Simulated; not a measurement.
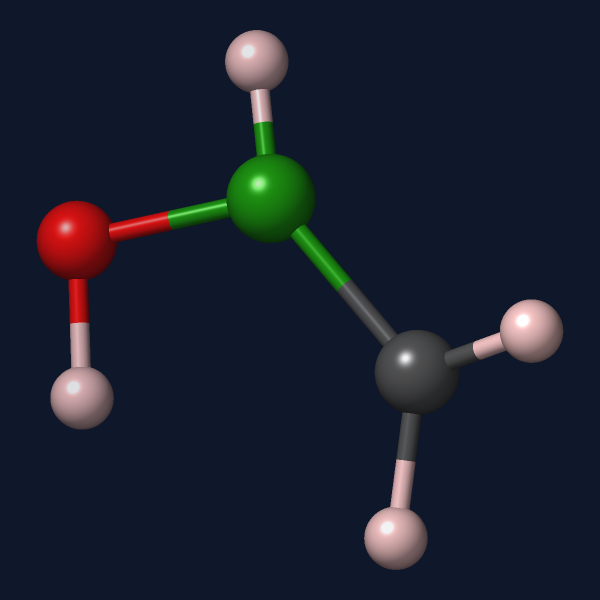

The picture comes from a calculation with the program.

The picture shows a molecular structure as a ball-and-stick model. Colours: carbon dark grey, boron green, oxygen red, hydrogen pink.

State: charge −1, singlet. Geometry: atoms displaced at random (about 0.13 Å) from a stationary point of GFN2-xTB.

**Which formula does it have?**

CH4BO(-), 7 atoms: 1 carbon, 4 hydrogen, 1 boron and 1 oxygen.

**Describe its rings.**

It has no ring.

**Name functional groups in it.**

Among them: B–H bond.

**Count the bonded pairs by element.**

2 C–H, 1 C–B, 1 B–O, 1 B–H, 1 O–H.

The CCSD(T)/def2-TZVPPD run behind this (7 atoms in its input) needed 1.7 min on 4 threads (processor not recorded). The program was a development build.
